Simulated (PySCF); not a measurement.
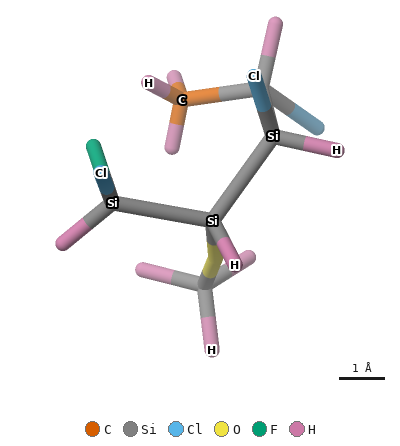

*The input geometry (stick view, seen at a tilt).*

Bond lengths as drawn: Cl–Si 2.02 to 2.05 Å, C–H 1.09 Å, C–Si 1.90 Å, F–Si 1.63 Å, H–Si 1.46 to 1.48 Å, O–Si 1.62 to 1.63 Å and Si–Si 2.31 to 2.35 Å.

NMR shielding calculation of CH₁₀Cl₃FOSi₅

System: CH₁₀Cl₃FOSi₅.
Method: GIAO WP04/6-31G* NMR shielding, non-relativistic, gas phase (PySCF 2.14.0).

The geometry comes from this level: GFN2-xTB. Figures and captions count atoms from 1; the log counts them from 0 in places.

**The input**
```
{"job": {"xc": "WP04", "basis": "6-31G*", "kind": "nmr", "pop": false}, "charge": 0, "multiplicity": 1}
C      1.839527     0.294712    -1.429725
Si     2.505934    -0.150111     0.295634
Cl     2.872112    -2.156166     0.296866
Si     0.881940     0.312016     1.927653
Cl     1.170984     2.218965     2.617652
Si    -1.345184     0.163938     1.209146
O     -1.390052    -1.192693     0.313893
Si    -1.385937    -2.299809    -0.873259
Si    -2.126662     1.891188    -0.115276
F     -0.887993     2.303363    -1.083563
Cl    -2.473909     3.552945     0.976556
H      2.575602     0.106563    -2.207148
H      1.559130     1.341655    -1.490691
H      0.957084    -0.295247    -1.668559
H      3.826890     0.474605     0.464851
H      1.116257    -0.518858     3.127345
H     -2.345422    -0.106740     2.262388
H     -1.510605    -1.566400    -2.134136
H     -0.110966    -2.998780    -0.758523
H     -2.544199    -3.151645    -0.623645
H     -3.193452     1.793443    -1.107930
```

The first line tells a small driver script what to run in PySCF; the rest is the geometry in Å.

Hardware: 1 CPU thread, shared host.

Command:
```bash
OMP_NUM_THREADS=1 python <driver script> task.json out
```

**Output**
```
coarse grid: 22456 points
cycle   1  E = -3080.1215183689  dE =  1.048e+00  |g| = 1.458e+00  |ddm| = 4.562e+00
cycle   2  E = -3078.8226844106  dE =  1.299e+00  |g| = 2.884e+00  |ddm| = 4.723e+00
cycle   3  E = -3080.5280784264  dE = -1.705e+00  |g| = 3.403e-01  |ddm| = 3.834e+00
cycle   4  E = -3080.5522291870  dE = -2.415e-02  |g| = 1.688e-01  |ddm| = 6.271e-01
cycle   5  E = -3080.5589461367  dE = -6.717e-03  |g| = 4.450e-02  |ddm| = 2.095e-01
cycle   6  E = -3080.5593709666  dE = -4.248e-04  |g| = 1.072e-02  |ddm| = 5.359e-02
cycle   7  E = -3080.5593946280  dE = -2.366e-05  |g| = 3.019e-03  |ddm| = 1.439e-02
cycle   8  E = -3080.5593968806  dE = -2.253e-06  |g| = 4.719e-04  |ddm| = 3.841e-03
final grid: 182608 points
cycle   9  E = -3080.3605459330  dE = -1.724e-05  |g| = 7.998e-03  |ddm| = 3.353e-02
cycle  10  E = -3080.3605291302  dE =  1.680e-05  |g| = 1.148e-02  |ddm| = 2.024e-02
cycle  11  E = -3080.3605628457  dE = -3.372e-05  |g| = 9.414e-04  |ddm| = 1.202e-02
cycle  12  E = -3080.3605630300  dE = -1.843e-07  |g| = 2.319e-04  |ddm| = 1.177e-03
cycle  13  E = -3080.3605630417  dE = -1.171e-08  |g| = 4.677e-05  |ddm| = 3.036e-04
cycle  14  E = -3080.3605630423  dE = -5.757e-10  |g| = 1.549e-05  |ddm| = 7.936e-05
```

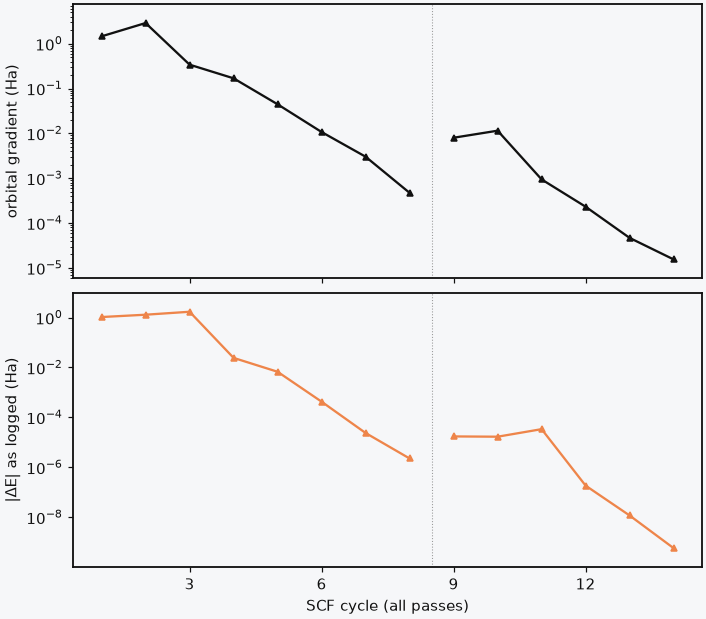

*Convergence of the self-consistent field: orbital gradient and size of the energy change against the SCF cycle. The dotted line marks the change from a coarse to the final integration grid.*

The first 8 cycles use a coarse grid, the final grid takes over at cycle 9, and the field converges after 14 cycles in all.

```
converged SCF energy = -3080.3605630423

GIAO shielding tensors (ppm)
atom      isotropic    diamagn.    paramagn.     s11        s22        s33       span
  0 C      181.758     256.567     -74.809    173.423    182.373    189.477     16.054
  1 Si     396.315     881.566    -485.251    355.605    406.076    427.263     71.658
  2 Cl     994.242    1152.012    -157.771    959.687   1002.004   1021.034     61.347
  3 Si     414.379     882.604    -468.225    382.345    408.435    452.356     70.012
  4 Cl    1047.722    1151.013    -103.291   1006.742   1054.301   1082.123     75.381
  5 Si     415.026     882.901    -467.875    381.508    389.706    473.863     92.355
  6 O      331.223     401.603     -70.380    262.400    362.699    368.571    106.171
  7 Si     434.119     882.479    -448.360    404.620    413.212    484.526     79.906
  8 Si     383.830     879.418    -495.588    345.120    390.310    416.060     70.940
  9 F      355.890     479.377    -123.487    300.436    360.124    407.110    106.674
 10 Cl     907.174    1149.642    -242.468    743.713    965.455   1012.352    268.639
 11 H       31.887      30.867       1.021     27.455     29.473     38.734     11.280
 12 H       31.871      34.351      -2.480     27.450     30.360     37.802     10.353
 13 H       32.187      38.162      -5.976     29.160     30.349     37.051      7.891
 14 H       27.633      29.050      -1.416     24.067     26.174     32.659      8.592
 15 H       27.709      30.050      -2.341     24.183     26.781     32.162      7.979
 16 H       27.477      29.478      -2.001     24.135     26.557     31.740      7.605
 17 H       28.122      33.515      -5.392     25.006     26.990     32.370      7.364
 18 H       27.996      33.230      -5.234     23.223     28.979     31.787      8.564
 19 H       28.179      29.779      -1.601     24.283     26.186     34.067      9.784
 20 H       26.984      29.364      -2.380     23.239     24.976     32.737      9.498
```

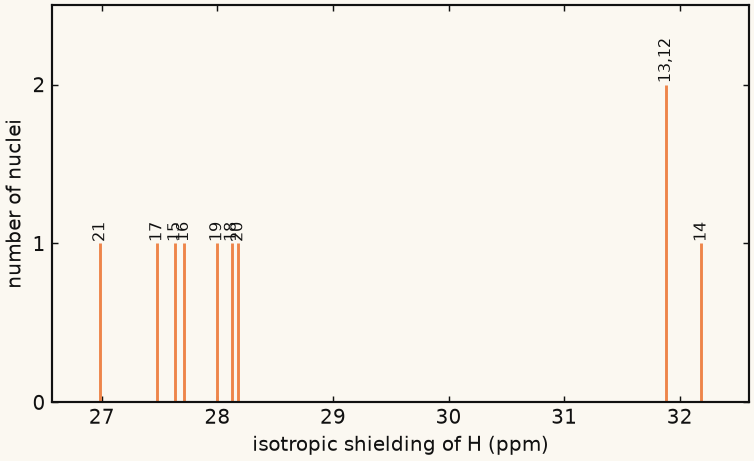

*Isotropic shieldings of the hydrogen nuclei in this fixed geometry, labelled by atom number; shielding grows to the right, so chemical shift grows to the left.*

The least shielded is H21 (27.0 ppm), the most shielded H14 (32.2 ppm).

**Summary**

- outcome: converged
- total energy: −3080.360563 hartree
- HOMO: −8.93 eV
- LUMO: −3.49 eV
- dipole moment: 2.71 D
- isotropic shielding, C: 181.8 ppm
- isotropic shielding, Si: 383.8 to 434.1 ppm
- isotropic shielding, Cl: 907.2 to 1047.7 ppm
- isotropic shielding, O: 331.2 ppm
- isotropic shielding, F: 355.9 ppm
- wall time: 53 s
- peak memory: 1.2 GiB

Hardware: one thread of AMD EPYC 7B13. The machine was shared with other jobs.
